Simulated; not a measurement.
# GaB3Sb4: what a guessed cell relaxes into, part 2 of 3

Aim: relax a trial structure of GaB3Sb4 and see where it ends.

DFT PBE, scalar-relativistic, plane waves, PAW. Earlier steps stand in the parts before.

**3. Coarse relaxation**

The input, input.yaml:

```yaml
crystal:
  lattice:
    - [3.85537362, 0.0, 0.0]
    - [0.0, 3.85537362, 0.0]
    - [0.0, 0.0, 10.90464331]
  atoms:
    - { symbol: Ga, position: [0.0, 0.0, 0.5] }
    - { symbol: B, position: [0.0, 0.0, 0.0] }
    - { symbol: B, position: [0.5, 0.5, 0.25] }
    - { symbol: B, position: [0.5, 0.5, 0.75] }
    - { symbol: Sb, position: [0.5, 0.0, 0.125] }
    - { symbol: Sb, position: [0.0, 0.5, 0.375] }
    - { symbol: Sb, position: [0.5, 0.0, 0.625] }
    - { symbol: Sb, position: [0.0, 0.5, 0.875] }
basis:
  ecutwfc: 420
kpoints:
  mp_grid: { grid: [4, 4, 2] }
hamiltonian:
  xc: pbe
scf:
  occupations: { method: gaussian, width: 0.1 }
  lower_state_search: "off"
output:
  forces: true
  stress: true
  eigenvalues: true
relax:
  adjacent_minimum: "off"
  f_tol: 0.04
  max_steps: 70
  cell: { stress_tol: 0.4 }
```

Run with:

```sh
$ dft run input.yaml --threads 1 --pin off --max-ram 2560MiB --backend cpu --events-out ev --progress --plain --runs-dir out
```

Output:

```text
Warning: RAYON_NUM_THREADS=1 ignored (pool sized by the plan → 1); use --threads N
Engine: dft, aarch64-unknown-linux-gnu
Pseudopotentials: kind: paw
Pseudopotential: Ga, paw, valence charge 13, recommended cutoff 420 eV (normal), Ga.paw
Pseudopotential: B, paw, valence charge 3, recommended cutoff 420 eV (normal), B.paw
Pseudopotential: Sb, paw, valence charge 15, recommended cutoff 420 eV (normal), Sb.paw
Functional definition: PBE
  parameter kappa = 0.804
  parameter beta = 0.06672455060314922
  exchange = pbe_x(kappa = kappa, mu = beta*pi^2/3)
  correlation = pbe_c(beta = beta)
Crystal: 8 atoms, lattice volume = 162.086 Å³
Basis set: ecut = 420 eV, 3245 PW (Γ), exchange–correlation on 54×54×150 points (8 copies of the dense FFT grid, shifted against one another)
Bands: 50, of which v1, the nominal top of the filled ones, is band 41 counted from 1 (40 counted from 0)
Symmetry: 8 space group operations
Space group: P-4m2 (ITA 115), of the structure as read, at distance tolerance 5.5e-5 Å
k-points: 12 of 32
Non-local potential: Ga, projectors of the file, l = 0: 2, l = 1: 2, l = 2: 3, l = 3: 1
Non-local potential: B, projectors of the file, l = 0: 2, l = 1: 2, l = 2: 1
Non-local potential: Sb, projectors of the file, l = 0: 2, l = 1: 2, l = 2: 2, l = 3: 2
PAW form: soft (Blöchl's): semilocal exchange-correlation on the pseudo side does not see the compensation charge
PAW one-centre angular grid: Ga, 590 points (default); XC on 64 Gauss nodes
PAW one-centre angular grid: B, 110 points (default); XC on 64 Gauss nodes
PAW one-centre angular grid: Sb, 590 points (default); XC on 64 Gauss nodes
Initial density: superposition of atomic densities (neutral atoms: chi_scale 0, normalization atom), corrected by the library's trained network
Initial wavefunctions: pseudopotential atomic-orbital guess
Functional: x = pbe(κ = 0.804, μ = 0.2195149727645171), c = pbe(β = 0.06672455060314922)
SCF iter   1: F=—  HF=-30184.399801 eV  |F-HF|=—  |Δ(HF+E_count)|=         —  Δρ=2.02e-3  dr2=9.80e-3  ethr=1.77e-3  ⟨swp⟩=6.4  Hψ=2374  notcnv=0
preconditioner: auto → Resta (q_TF=auto, 2.435 Å⁻¹)  ε∞=3.9  [insulator: Δε(μ)=0.403 eV  Ē_g=11.124 eV  σ=0.100 eV  W_gap=1.00  n_scr=48 (ndim 8)  ℏωp=18.9 eV  f_vac=0.014  D(μ)=0.02/eV (n_scr^D=0)  ε∞_Penn≈3.9]
SCF iter   2: F=—  HF=-30184.399045 eV  |F-HF|=—  |Δ(HF+E_count)|=   7.56e-4  Δρ=1.11e-3  dr2=2.60e-3  ethr=1.19e-5  ⟨swp⟩=2.0  Hψ=1027  notcnv=0
SCF iter   3: F=—  HF=-30184.399562 eV  |F-HF|=—  |Δ(HF+E_count)|=   5.17e-4  Δρ=4.27e-4  dr2=4.46e-4  ethr=3.18e-6  ⟨swp⟩=2.0  Hψ=729  notcnv=0
SCF iter   4: F=—  HF=-30184.399775 eV  |F-HF|=—  |Δ(HF+E_count)|=   2.13e-4  Δρ=1.31e-4  dr2=4.51e-5  ethr=5.44e-7  ⟨swp⟩=2.0  Hψ=711  notcnv=0
SCF iter   5: F=—  HF=-30184.399828 eV  |F-HF|=—  |Δ(HF+E_count)|=   5.30e-5  Δρ=6.53e-5  dr2=1.15e-5  ethr=5.50e-8  ⟨swp⟩=2.0  Hψ=806  notcnv=0
SCF iter   6: F=—  HF=-30184.399830 eV  |F-HF|=—  |Δ(HF+E_count)|=   2.36e-6  Δρ=2.86e-5  dr2=9.22e-7  ethr=1.41e-8  ⟨swp⟩=2.0  Hψ=806  notcnv=0
SCF iter   7: F=—  HF=-30184.399830 eV  |F-HF|=—  |Δ(HF+E_count)|=   1.14e-7  Δρ=8.55e-6  dr2=2.63e-7  ethr=1.12e-9  ⟨swp⟩=2.0  Hψ=806  notcnv=0
SCF iter   8: F=-30184.399830 eV  HF=-30184.399830 eV  |F-HF|=2.07e-8  |Δ(HF+E_count)|=   8.46e-8  Δρ=3.35e-6  dr2=2.15e-8  ethr=1.22e-10  ⟨swp⟩=10.0  Hψ=2508  notcnv=0
SCF 1 converged in 8 iterations: F = -30184.399830 eV  dr2 = 2.15e-8
relax step   1: F+E_penalty+E_count = -30184.39983047 eV  Δ(F+E_penalty+E_count) = +0.000e0 eV  max|allowed force component| = 4.192e0 eV/Å  Δτ_max = 0.0000 Å  P = +5.190 GPa  Ω = 162.086 Å³  (8 SCF iters, dr2 threshold 1.00e-7 eV, accepted)
Crystal: 8 atoms, lattice volume = 164.989 Å³
Basis set: ecut = 420 eV, 3293 PW (Γ), exchange–correlation on 54×54×150 points (8 copies of the dense FFT grid, shifted against one another)
Initial density: handed on by an earlier stage of this run
Initial wavefunctions: those handed on with the density
iter 1 solved again at ethr=8.61e-5 eV; its pass at ethr=3.10e-3 eV (dr2=7.06e-2 eV) is discarded
SCF iter   1: F=—  HF=-30185.471332 eV  |F-HF|=—  |Δ(HF+E_count)|=         —  Δρ=9.19e-3  dr2=7.12e-2  ethr=8.61e-5  ⟨swp⟩=1.4  Hψ=3383  notcnv=0
preconditioner: auto → Resta (q_TF=auto, 2.428 Å⁻¹)  ε∞=3.9  [insulator: Δε(μ)=0.291 eV  Ē_g=10.917 eV  σ=0.100 eV  W_gap=0.96  n_scr=48 (ndim 8)  ℏωp=18.7 eV  f_vac=0.015  D(μ)=0.13/eV (n_scr^D=0)  ε∞_Penn≈3.9]
SCF iter   2: F=—  HF=-30185.465175 eV  |F-HF|=—  |Δ(HF+E_count)|=   6.16e-3  Δρ=4.90e-3  dr2=2.28e-2  ethr=8.61e-5  ⟨swp⟩=1.0  Hψ=600  notcnv=0
SCF iter   3: F=—  HF=-30185.464776 eV  |F-HF|=—  |Δ(HF+E_count)|=   3.99e-4  Δρ=6.70e-4  dr2=7.34e-4  ethr=2.78e-5  ⟨swp⟩=2.2  Hψ=789  notcnv=0
SCF iter   4: F=—  HF=-30185.464974 eV  |F-HF|=—  |Δ(HF+E_count)|=   1.98e-4  Δρ=2.93e-4  dr2=1.42e-4  ethr=8.96e-7  ⟨swp⟩=2.0  Hψ=846  notcnv=0
SCF iter   5: F=—  HF=-30185.465019 eV  |F-HF|=—  |Δ(HF+E_count)|=   4.43e-5  Δρ=1.29e-4  dr2=3.90e-5  ethr=1.73e-7  ⟨swp⟩=2.0  Hψ=852  notcnv=0
SCF iter   6: F=—  HF=-30185.465023 eV  |F-HF|=—  |Δ(HF+E_count)|=   4.22e-6  Δρ=3.76e-5  dr2=3.35e-6  ethr=4.76e-8  ⟨swp⟩=2.0  Hψ=852  notcnv=0
SCF iter   7: F=-30185.465027 eV  HF=-30185.465027 eV  |F-HF|=3.07e-8  |Δ(HF+E_count)|=   3.80e-6  Δρ=1.66e-5  dr2=5.98e-7  ethr=9.76e-10  ⟨swp⟩=8.0  Hψ=2633  notcnv=0
SCF 2 converged in 7 iterations: F = -30185.465027 eV  dr2 = 5.98e-7
relax step   2: F+E_penalty+E_count = -30185.46502669 eV  Δ(F+E_penalty+E_count) = -1.065e0 eV  max|allowed force component| = 8.208e-1 eV/Å  Δτ_max = 0.1949 Å  P = +1.545 GPa  Ω = 164.989 Å³  energy of the carried Pulay correction = -1.353e-3 eV  (7 SCF iters, dr2 threshold 8.00e-7 eV, accepted)
Crystal: 8 atoms, lattice volume = 165.132 Å³
Basis set: ecut = 420 eV, 3253 PW (Γ), exchange–correlation on 54×54×150 points (8 copies of the dense FFT grid, shifted against one another)
iter 1 solved again at ethr=1.54e-4 eV; its pass at ethr=3.10e-3 eV (dr2=1.26e-1 eV) is discarded
SCF iter   1: F=—  HF=-30185.731425 eV  |F-HF|=—  |Δ(HF+E_count)|=         —  Δρ=9.53e-3  dr2=1.28e-1  ethr=1.54e-4  ⟨swp⟩=1.2  Hψ=3277  notcnv=0
preconditioner: auto → LDOS  [metal: Δε(μ)=0.111 eV  Ē_g=10.836 eV  σ=0.100 eV  W_gap=0.48  n_scr=48 (ndim 8)  ℏωp=18.7 eV  f_vac=0.016  D(μ)=1.18/eV (n_scr^D=4)  β→1.0]
SCF iter   2: F=—  HF=-30185.718183 eV  |F-HF|=—  |Δ(HF+E_count)|=   1.32e-2  Δρ=3.48e-3  dr2=3.58e-2  ethr=1.54e-4  ⟨swp⟩=2.2  Hψ=902  notcnv=0
SCF iter   3: F=—  HF=-30185.707602 eV  |F-HF|=—  |Δ(HF+E_count)|=   1.06e-2  Δρ=1.02e-3  dr2=3.41e-3  ethr=4.36e-5  ⟨swp⟩=2.0  Hψ=971  notcnv=0
SCF iter   4: F=—  HF=-30185.706876 eV  |F-HF|=—  |Δ(HF+E_count)|=   7.26e-4  Δρ=2.88e-4  dr2=1.29e-4  ethr=4.16e-6  ⟨swp⟩=2.0  Hψ=969  notcnv=0
SCF iter   5: F=—  HF=-30185.706826 eV  |F-HF|=—  |Δ(HF+E_count)|=   4.95e-5  Δρ=9.79e-5  dr2=1.21e-5  ethr=1.57e-7  ⟨swp⟩=2.0  Hψ=853  notcnv=0
SCF iter   6: F=—  HF=-30185.706821 eV  |F-HF|=—  |Δ(HF+E_count)|=   4.68e-6  Δρ=2.55e-5  dr2=1.14e-6  ethr=1.47e-8  ⟨swp⟩=2.0  Hψ=853  notcnv=0
SCF iter   7: F=-30185.706822 eV  HF=-30185.706822 eV  |F-HF|=7.21e-8  |Δ(HF+E_count)|=   9.90e-7  Δρ=9.13e-6  dr2=1.28e-7  ethr=9.76e-10  ⟨swp⟩=7.2  Hψ=2488  notcnv=0
SCF 3 converged in 7 iterations: F = -30185.706822 eV  dr2 = 1.28e-7
relax step   3: F+E_penalty+E_count = -30185.70682242 eV  Δ(F+E_penalty+E_count) = -2.418e-1 eV  max|allowed force component| = 5.371e-1 eV/Å  Δτ_max = 0.1461 Å  P = +0.876 GPa  Ω = 165.132 Å³  energy of the carried Pulay correction = -1.419e-3 eV  (7 SCF iters, dr2 threshold 8.00e-7 eV, accepted)
Crystal: 8 atoms, lattice volume = 166.805 Å³
Basis set: ecut = 420 eV, 3325 PW (Γ), exchange–correlation on 54×54×150 points (8 copies of the dense FFT grid, shifted against one another)
iter 1 solved again at ethr=1.35e-5 eV; its pass at ethr=3.10e-3 eV (dr2=1.11e-2 eV) is discarded
SCF iter   1: F=—  HF=-30185.736735 eV  |F-HF|=—  |Δ(HF+E_count)|=         —  Δρ=2.03e-3  dr2=1.13e-2  ethr=1.35e-5  ⟨swp⟩=1.0  Hψ=2829  notcnv=0
preconditioner: auto → LDOS  [insulator: Δε(μ)=0.108 eV  Ē_g=10.788 eV  σ=0.100 eV  W_gap=0.53  n_scr=48 (ndim 8)  ℏωp=18.6 eV  f_vac=0.016  D(μ)=1.37/eV (n_scr^D=4)  ε∞_Penn≈4.0  β→1.0]
SCF iter   2: F=—  HF=-30185.735694 eV  |F-HF|=—  |Δ(HF+E_count)|=   1.04e-3  Δρ=1.00e-3  dr2=3.95e-3  ethr=1.35e-5  ⟨swp⟩=2.0  Hψ=790  notcnv=0
SCF iter   3: F=—  HF=-30185.734782 eV  |F-HF|=—  |Δ(HF+E_count)|=   9.13e-4  Δρ=2.74e-4  dr2=2.93e-4  ethr=4.82e-6  ⟨swp⟩=3.0  Hψ=1101  notcnv=0
SCF iter   4: F=—  HF=-30185.734724 eV  |F-HF|=—  |Δ(HF+E_count)|=   5.73e-5  Δρ=7.16e-5  dr2=1.36e-5  ethr=3.58e-7  ⟨swp⟩=2.8  Hψ=1119  notcnv=0
SCF iter   5: F=—  HF=-30185.734724 eV  |F-HF|=—  |Δ(HF+E_count)|=   3.13e-7  Δρ=2.79e-5  dr2=1.29e-6  ethr=1.66e-8  ⟨swp⟩=2.0  Hψ=855  notcnv=0
SCF iter   6: F=-30185.734724 eV  HF=-30185.734724 eV  |F-HF|=1.04e-7  |Δ(HF+E_count)|=   7.86e-8  Δρ=1.05e-5  dr2=3.17e-7  ethr=9.76e-10  ⟨swp⟩=7.2  Hψ=2554  notcnv=0
SCF 4 converged in 6 iterations: F = -30185.734724 eV  dr2 = 3.17e-7
relax step   4: F+E_penalty+E_count = -30185.73472383 eV  Δ(F+E_penalty+E_count) = -2.790e-2 eV  max|allowed force component| = 3.111e-2 eV/Å  Δτ_max = 0.0277 Å  P = -0.002 GPa  Ω = 166.805 Å³  energy of the carried Pulay correction = -2.187e-3 eV  (6 SCF iters, dr2 threshold 8.00e-7 eV, accepted)
Initial wavefunctions: pseudopotential atomic-orbital guess (no wavefunctions were taken with the density)
iter 1 solved again at ethr=7.03e-7 eV; its pass at ethr=3.10e-3 eV (dr2=5.77e-4 eV) is discarded
SCF iter   1: F=—  HF=-30185.735821 eV  |F-HF|=—  |Δ(HF+E_count)|=         —  Δρ=2.02e-4  dr2=1.99e-6  ethr=7.03e-7  ⟨swp⟩=2.8  Hψ=3663  notcnv=0
preconditioner: auto → LDOS  [insulator: Δε(μ)=0.107 eV  Ē_g=10.796 eV  σ=0.100 eV  W_gap=0.50  n_scr=48 (ndim 8)  ℏωp=18.6 eV  f_vac=0.014  D(μ)=1.28/eV (n_scr^D=4)  ε∞_Penn≈4.0  β→1.0]
SCF iter   2: F=—  HF=-30185.736896 eV  |F-HF|=—  |Δ(HF+E_count)|=   1.08e-3  Δρ=2.24e-5  dr2=7.63e-7  ethr=2.43e-9  ⟨swp⟩=2.5  Hψ=1109  notcnv=0
SCF iter   3: F=—  HF=-30185.736894 eV  |F-HF|=—  |Δ(HF+E_count)|=   2.34e-6  Δρ=1.50e-5  dr2=2.56e-7  ethr=9.31e-10  ⟨swp⟩=2.1  Hψ=854  notcnv=0
SCF iter   4: F=—  HF=-30185.736896 eV  |F-HF|=—  |Δ(HF+E_count)|=   1.61e-6  Δρ=4.87e-6  dr2=3.67e-8  ethr=3.12e-10  ⟨swp⟩=2.0  Hψ=849  notcnv=0
SCF iter   5: F=-30185.736896 eV  HF=-30185.736896 eV  |F-HF|=4.38e-9  |Δ(HF+E_count)|=   2.09e-7  Δρ=1.32e-6  dr2=2.17e-9  ethr=6.24e-12  ⟨swp⟩=3.9  Hψ=2569  notcnv=0
SCF 5 converged in 5 iterations: F = -30185.736896 eV  dr2 = 2.17e-9
relax step   5: F+E_penalty+E_count = -30185.73689596 eV  Δ(F+E_penalty+E_count) = -2.172e-3 eV  max|allowed force component| = 3.102e-2 eV/Å  Δτ_max = 0.0000 Å  P = +0.004 GPa  Ω = 166.805 Å³  stress off target by 1.47e-1 GPa  SCF on the basis re-selected at this cell (its energy is not comparable with the rows above)  (5 SCF iters)
basis re-selected at this cell: Δ(F+E_penalty+E_count) = -2.172e-3 eV, ΔP = +0.005 GPa vs the last step (what re-selecting the basis moved, of the pressure what is left beyond the Pulay correction that the steps carried, after the strain that the cell walked since its last selection, with what the two solves' SCF thresholds leave and, on support functions, any second-order correction that the steps lacked; it is no measure of the basis error at this ecutwfc). This SCF's stress stands 1.47e-1 GPa from its target on what of the cell is left free (relax.cell.stress_tol is 4.00e-1 GPa) and its largest allowed force component is 3.10e-2 eV/Å (relax.f_tol is 4.00e-2 eV/Å): within both
SCF converged after 5 iterations
Free energy (F): -30185.736896 eV
Harris-Foulkes:  -30185.736896 eV  (|F-HF|=4.38e-9)
Internal energy: -30185.730513 eV  (E = F + TS)
E sigma→0 (E₀):  -30185.733705 eV
Entropy (-TS):   -0.006383 eV (-0.798 meV/atom)
Fermi energy:    9.881234 eV
--- Per-component energies (eV) ---
  E_band       = -711.673911
  E_kinetic    = 1082.241765
  E_local      = -8785.534283  (includes V_loc(G=0)·N_el)
  E_nonlocal   = 1915.924654
  E_hartree    = 4020.683604
  E_xc         = -715.603875
  E_vxc        = -553.165771  (∫ρ·V_xc dr)
  E_paw        = -20534.664948  (= ΣΔE_a)
  E_vpaw       = -2412.509306  (= ΣTr[D̂ρ^β])
  E_aug_tail   = -0.000119  (compensation charges beyond the density's cutoff)
  E_ewald      = -7168.777311
  E_smearing   = -0.006383  (= −TS)
  E_closure    = 0.000000  (closes the sum)
  Σ components = -30185.736896   (vs F -30185.736896, Δ=0.00e0)
--- Forces (eV/Å), atoms counted from 1 ---
  atom   1  Ga    -0.00000000     0.00000000     0.00000000
  atom   2  B     -0.00000000     0.00000000     0.00000000
  atom   3  B     -0.00000000     0.00000000     0.00658505
  atom   4  B     -0.00000000     0.00000000    -0.00658505
  atom   5  Sb     0.00000000    -0.00000000     0.02775565
  atom   6  Sb     0.00000000    -0.00000000     0.03102383
  atom   7  Sb     0.00000000    -0.00000000    -0.03102383
  atom   8  Sb     0.00000000    -0.00000000    -0.02775565
  max |Σ_I F_I| component: 8.64e-16 eV/Å
--- Stress (GPa, compression-positive) ---
       -0.068031       0.000000       0.000000
        0.000000      -0.068031      -0.000000
        0.000000      -0.000000       0.146827
  P = ⅓ Tr σ = 0.0036 GPa (0.036 kbar)
--- Band table (eV; the first three rows and the last of 12) ---
  k-point 0: bands = ["-19.7515", "-19.7515", "-19.7428", "-19.7411", "-19.7344", "-19.7335", "-19.7335", "-19.7328", "-19.7005", "-19.6923", "-19.4822", "-19.4810", "-19.4790", "-19.4790", "-19.4771", "-19.4771", "-19.4670", "-19.4665", "-19.4396", "-19.4388", "-5.4840", "-5.4300", "-5.4300", "-5.4034", "-5.3917", "-3.5018", "-2.5248", "-1.9922", "0.1387", "1.8611", "5.5321", "5.5604", "5.9094", "5.9094", "6.8596", "6.8596", "7.8180", "7.8180", "9.4444", "9.9008", "9.9008", "9.9594", "10.2743", "10.5003", "10.9881", "11.3619", "11.9096", "12.2827", "12.2827", "12.9622"]
  k-point 1: bands = ["-19.7515", "-19.7515", "-19.7428", "-19.7411", "-19.7344", "-19.7335", "-19.7335", "-19.7328", "-19.7005", "-19.6923", "-19.4822", "-19.4810", "-19.4789", "-19.4789", "-19.4771", "-19.4771", "-19.4670", "-19.4665", "-19.4396", "-19.4388", "-5.4841", "-5.4300", "-5.4300", "-5.4033", "-5.3917", "-3.4105", "-2.9048", "-1.1616", "-0.7817", "3.2899", "3.3344", "5.9658", "5.9658", "6.6487", "6.6487", "7.7805", "7.8742", "8.2078", "8.2078", "9.4512", "9.4512", "9.9429", "10.1721", "10.9248", "11.1564", "11.4582", "12.1764", "12.8040", "12.8543", "13.1268"]
  k-point 2: bands = ["-19.7517", "-19.7492", "-19.7409", "-19.7396", "-19.7366", "-19.7345", "-19.7296", "-19.7247", "-19.7006", "-19.6952", "-19.4814", "-19.4805", "-19.4786", "-19.4785", "-19.4772", "-19.4719", "-19.4659", "-19.4605", "-19.4415", "-19.4409", "-5.4790", "-5.4454", "-5.4287", "-5.3997", "-5.3968", "-2.9610", "-2.0417", "-1.5416", "0.0160", "2.1613", "3.5652", "3.7847", "4.9289", "6.3685", "6.5017", "7.1595", "7.1927", "7.4888", "7.9314", "7.9700", "9.6221", "10.7116", "11.2207", "11.5802", "12.2908", "12.4777", "12.8696", "12.9223", "13.2792", "13.7380"]
  k-point 11: bands = ["-19.7600", "-19.7586", "-19.7391", "-19.7308", "-19.7288", "-19.7288", "-19.7082", "-19.7082", "-19.7042", "-19.7042", "-19.4848", "-19.4836", "-19.4805", "-19.4798", "-19.4603", "-19.4603", "-19.4501", "-19.4501", "-19.4479", "-19.4479", "-5.4787", "-5.4787", "-5.4161", "-5.4005", "-5.3915", "-0.0973", "-0.0973", "0.3164", "0.3164", "1.6089", "1.6903", "1.7606", "2.8581", "5.3691", "5.5343", "5.5677", "5.5677", "5.8399", "5.8509", "6.0417", "6.0417", "10.7433", "11.5345", "11.6291", "11.6291", "11.7734", "11.8275", "12.2132", "12.2132", "16.0564"]
--- Relaxed structure (4 steps of the walk, 4 accepted, 1 SCFs on fresh bases) ---
  F+E_penalty+E_count = -30185.73689596 eV   max|allowed force component| = 3.102e-2 eV/Å   (the final SCF, on the basis selected at the relaxed cell)
  cell:  # Å, volume = 166.8050 Å³
    - [3.879762168156389, 0.0, 4.3408590212091566e-33]
    - [0.0, 3.879762168156389, 0.0]
    - [1.2277803385831535e-32, 0.0, 11.08150836709018]
  atoms:
    - { symbol: Ga, position: [-1.1765634378390306e-32, 0.0, 0.5] }
    - { symbol: B, position: [2.5931423045763127e-33, 0.0, -3.181623509658487e-19] }
    - { symbol: B, position: [0.5, 0.5, 0.229970017417561] }
    - { symbol: B, position: [0.5, 0.5, 0.770029982582439] }
    - { symbol: Sb, position: [0.5, 0.0, 0.11508173165613743] }
    - { symbol: Sb, position: [-5.421421675674896e-33, 0.5, 0.3447217312299545] }
    - { symbol: Sb, position: [0.5, 0.0, 0.6552782687700456] }
    - { symbol: Sb, position: [7.39188980658103e-33, 0.5, 0.8849182683438628] }
```

Run time: 52 s. Hardware: 1 thread of Arm Neoverse V2, shared host; peak memory 0.41 GiB.

Relaxation path:

```
step  energy from step 1 (eV/cell)  largest force component (eV/Å)  pressure (GPa)  volume (Å³)
   1                        0.0000                          4.1924            5.19       162.09
   2                       -1.0652                          0.8208            1.54       164.99
   3                       -1.3070                          0.5371            0.88       165.13
   4                       -1.3349                          0.0311            0.00       166.80
   5                       -1.3371                          0.0310            0.00       166.80
```

Step 1 is the start. Step 5 repeats the geometry before it on a plane-wave basis chosen anew for that cell, so its energy need not be comparable with the rows above.

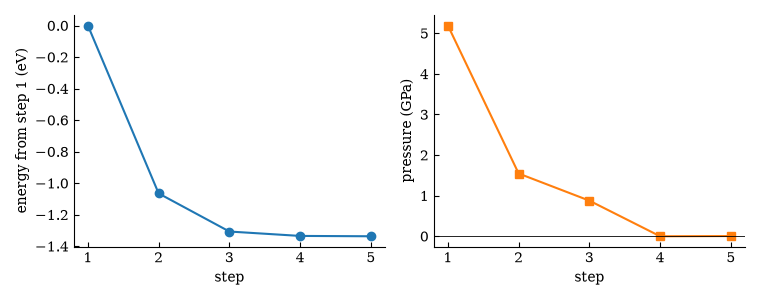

Energy and pressure along the relaxation.

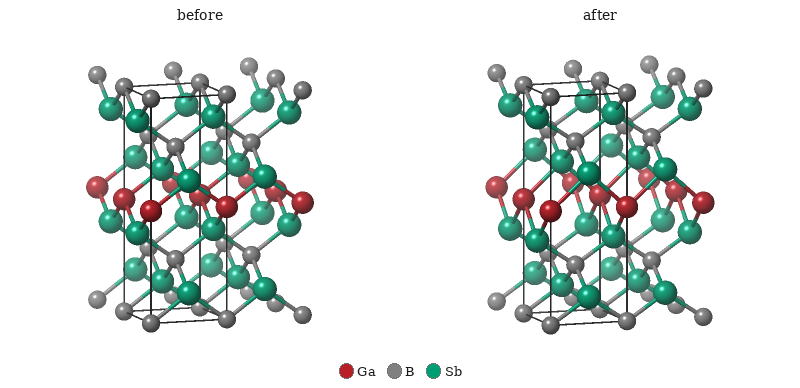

Before and after, at one scale.

|  | before | after | change |
| --- | --- | --- | --- |
| a (Å) | 3.855 | 3.880 | +0.6 % |
| b (Å) | 3.855 | 3.880 | +0.6 % |
| c (Å) | 10.905 | 11.082 | +1.6 % |
| volume (Å³/atom) | 20.26 | 20.85 | +2.9 % |
| shortest distance (Å) | 2.361 | 2.320 | -1.8 % |
| space group (0.01 Å) | P-4m2 | P-4m2 | same |

The run keeps the 8 symmetry operations of the start, so it could not have lowered the symmetry.

(Continued in part 3 of 3.)
